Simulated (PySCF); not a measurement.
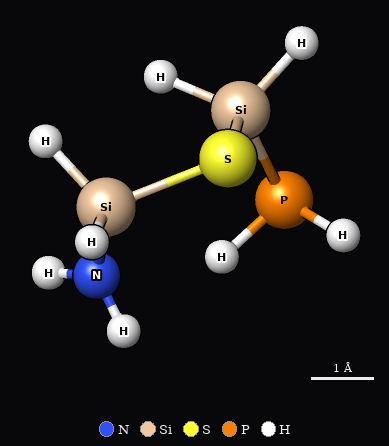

Figure 1. The structure (ball-and-stick view, seen at a tilt).

**Run report: Si2PNH8S, core-level calculation**

- system: Si2PNH8S
- method: delta-SCF UKS SCAN, pcX-1 on the ionised atom, pcseg-1 elsewhere, spin-free X2C (PySCF 2.14.0)

Figures and captions count atoms from 1; the log counts them from 0 in places.

Input
```
{"job": {"kind": "xps", "basis": "pcX-1"}, "charge": 0, "multiplicity": 1}
N      1.592187     0.461328    -0.805925
Si     1.633872    -0.420197     0.675002
S     -0.129646    -0.097585     1.865252
Si    -1.620672    -0.685309     0.423860
P     -2.292685     0.928831    -1.005570
H      1.848630     0.023724    -1.682096
H      1.662576     1.471288    -0.842068
H      2.731968    -0.032623     1.609408
H      1.766638    -1.850834     0.275113
H     -2.801157    -1.134742     1.217272
H     -1.104270    -1.826810    -0.392420
H     -0.942678     1.223268    -1.365141
H     -2.336500     1.926566     0.016010
```

The first line tells a small driver script what to run in PySCF; the rest is the geometry in Å.

Command:
```bash
OMP_NUM_THREADS=1 python <driver script> task.json out
```

Log
```
ground state, core basis on atom 0 (N), 136 functions
  cycle   1  E = -1380.88832840  |g| = 5.05e-01
  cycle   2  E = -1380.81026960  |g| = 7.68e-01
  cycle   3  E = -1380.94978835  |g| = 7.97e-02
  cycle   4  E = -1380.95126944  |g| = 3.35e-02
  cycle   5  E = -1380.95160306  |g| = 9.96e-03
  cycle   6  E = -1380.95162458  |g| = 4.02e-03
  cycle   7  E = -1380.95163209  |g| = 1.13e-03
  cycle   8  E = -1380.95163157  |g| = 3.31e-04
  E(ground) = -1381.05263131 Eh
hole in N 1s of atom 0
  cycle   1  E = -1365.37138195  |g| = 1.86e+00
  cycle   2  E = -1363.05021683  |g| = 2.45e+00
[... 108 cycles left out ...]
  cycle   2  E = -1373.86178801  |g| = 1.73e+00
  cycle   3  E = -1375.65410664  |g| = 7.40e-01
  cycle   4  E = -1376.02458875  |g| = 1.37e-01
  cycle   5  E = -1376.03270780  |g| = 1.01e-01
  cycle   6  E = -1376.03801930  |g| = 3.82e-02
  cycle   7  E = -1376.03873356  |g| = 1.47e-02
  cycle   8  E = -1376.03888015  |g| = 3.58e-03
  cycle   9  E = -1376.03888826  |g| = 1.54e-03
  cycle  10  E = -1376.03889207  |g| = 5.44e-04
  cycle  11  E = -1376.03889222  |g| = 2.77e-04
  E(ion) = -1376.12299177 Eh   <S^2> = 0.7536   hole on atom = 1.002   binding energy = 136.481 eV
  2p3/2 = 136.251 eV   2p1/2 = 137.138 eV
```

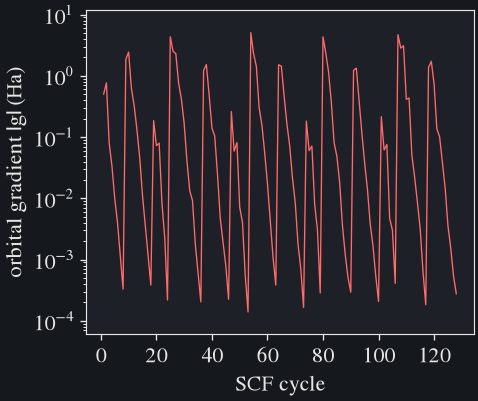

Figure 2. Convergence of the self-consistent field: orbital gradient |g| against the SCF cycle. All cycles printed in the log are drawn one after another.

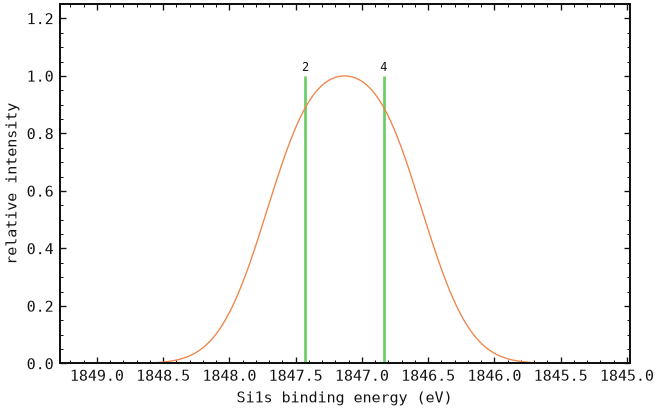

Figure 3. Si1s binding energies by ΔSCF of the atoms computed, labelled by atom number, with a Gaussian envelope of 0.8 eV full width. They run from 1846.84 eV (atom 4) to 1847.43 eV (atom 2).

Key numbers

```tsv
quantity	value
outcome	converged
hardware	1 CPU thread, shared host
wall time	90 s
peak memory	0.49 GiB
```

Hardware used: one thread of Arm Neoverse N1. The machine was shared with other jobs.
